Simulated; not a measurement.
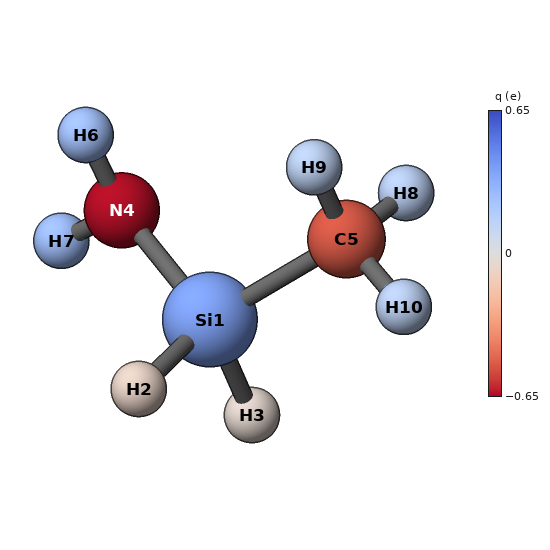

Atoms are coloured by their Mulliken charges. Computed geometry: PBE0-D4/def2-TZVP optimisation. Properties computed with RKS PBE0-D4/def2-TZVP.

Question: Which atom carries the highest charge (most positive or least negative)?

Answer: Si1 (0.36 e).

Question: And the lowest?

Answer: N4 (−0.63 e).

List the Mulliken charges.

```
atom  value (e)
 Si1       0.36
  H2      −0.07
  H3      −0.05
  N4      −0.63
  C5      −0.49
  H6       0.23
  H7       0.24
  H8       0.14
  H9       0.13
 H10       0.14
```

Mulliken values depend strongly on the basis set and can even reverse the polarity of a bond.

A run of the PBE0-D4/def2-TZVP vibrational analysis behind this (10 atoms in its input) took 53 s (wall time) on 4 threads of Arm Neoverse V1. The host was shared, so the time is rough. The program was a development build.
